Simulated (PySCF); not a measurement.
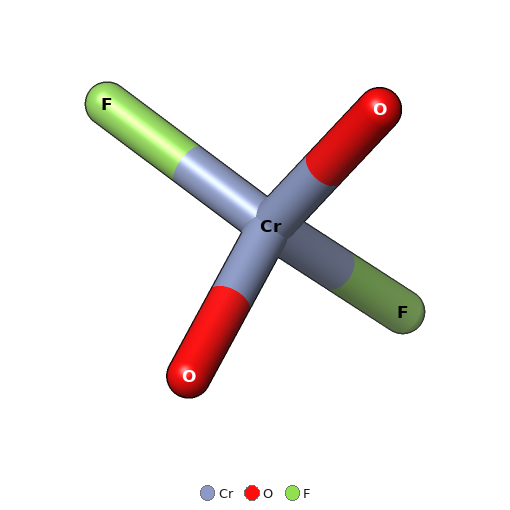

The picture shows a molecular structure as a stick model. Every bond is drawn as one stick, whatever its order.

The species is neutral and a spin singlet. The geometry was computed by an optimisation with PBE0/def2-SVP.

Q: Which formula does it have?

A: CrO₂F₂, 5 atoms: 1 chromium, 2 oxygen and 2 fluorine.

Q: Give the symmetry (Schoenflies symbol).

A: C2v.

Q: Count the bonded pairs by element.

A: 2 Cr–O, 2 Cr–F. Sticks follow a distance rule.

Q: How many sets of symmetry-equivalent atoms are there?

A: 3: 1 Cr, 2 O, 2 F.

The search tried a few shapes and spins; others may lie lower.

Cost: the calculation behind this (5 atoms in its input) took 26 s of wall time on 4 threads (processor not recorded).
